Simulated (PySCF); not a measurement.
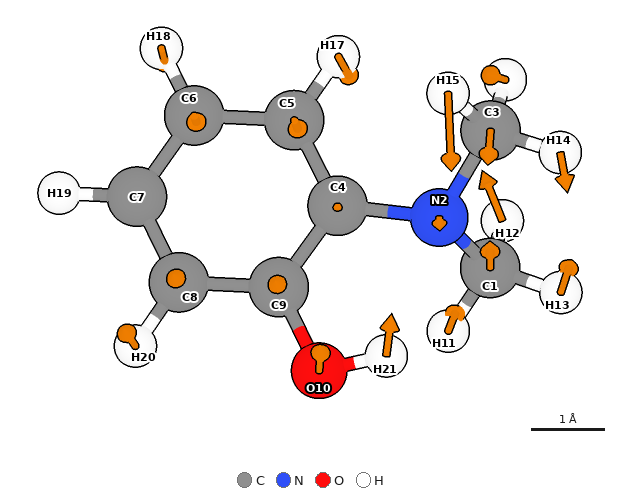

A relaxation of C₈H₁₁NO. The starting structure is drawn; orange arrows show the displacements, magnified 3 times. The two geometries are superimposed by the best rigid fit.

Style: ball-and-stick. Shown face on.

The start comes from GFN2-xTB.

Computed with PBE0-D3(BJ)/def2-SVP geometry optimisation, gas phase (PySCF 2.14.0, density-fitted response routines). 

Atoms of which element are displaced furthest, and by how much?

Hydrogen: up to 0.48 Å, against 0.26 Å for oxygen.

What did the optimiser do to the structure, and how much energy did it gain?

An H atom moves most after the best rigid fit: 0.48 Å. Largest moves by element: H 0.48 Å, O 0.26 Å, C 0.24 Å, N 0.08 Å. Near-neighbour distances that change, for instance: C–O 1.360 → 1.338 Å, C–C 1.383 → 1.395 Å, C–H 1.080 → 1.092 Å, H–O 0.970 → 0.982 Å. Among the angles between lasting bonds that change: C–O–H 107.1° → 102.8°, C–C–O 119.6° → 121.9°. The energy falls by 7.48 kJ/mol in 12 geometry steps. The run took roughly 5 core-minutes on a shared host.
